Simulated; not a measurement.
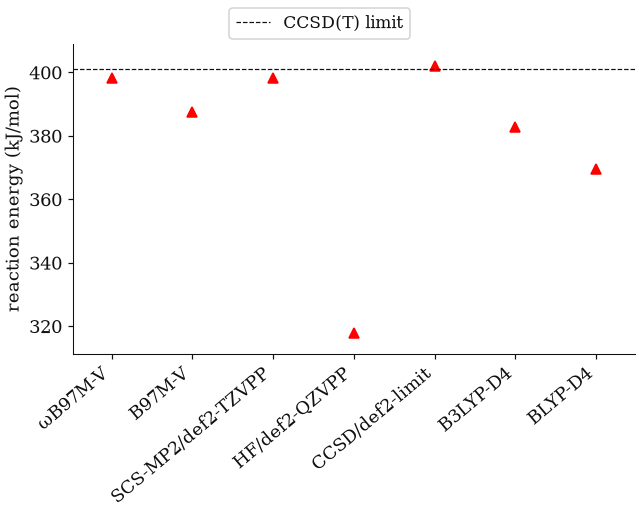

Electronic reaction energy of SiH₂SCl₂ (S[SiH](Cl)Cl) → H ([H]) [doublet] + SiHSCl₂ (S[Si](Cl)Cl) [doublet] (SMILES in brackets) at several levels (functionals in def2-TZVPP unless a basis is named), isolated molecules at PBE0-D4 triple-zeta geometries, minima by their frequencies, no zero-point or thermal terms. The line is frozen-core CCSD(T) at the basis limit (MP2 extrapolated from triple and quadruple zeta, plus CCSD(T) less MP2 in a smaller set). The distance of SCS-MP2/def2-TZVPP to the limit includes basis error. The limit lies 7.1 kJ/mol from CCSD(T)/def2-TZVPP, so the line itself is uncertain by a part of that.

Which level comes closest to the line (CCSD(T) limit), and which misses most?

Closest CCSD/def2-limit (402.1 kJ/mol), against 401.2 kJ/mol; farthest HF/def2-QZVPP (317.9 kJ/mol).

Give the values.

```tsv
level	kJ/mol	less CCSD(T) limit
ωB97M-V	398.3	−2.9
B97M-V	387.6	−13.6
SCS-MP2/def2-TZVPP	398.3	−2.9
HF/def2-QZVPP	317.9	−83.3
CCSD/def2-limit	402.1	0.9
B3LYP-D4	382.8	−18.4
BLYP-D4	369.5	−31.7
CCSD(T) limit	401.2	0.0
```
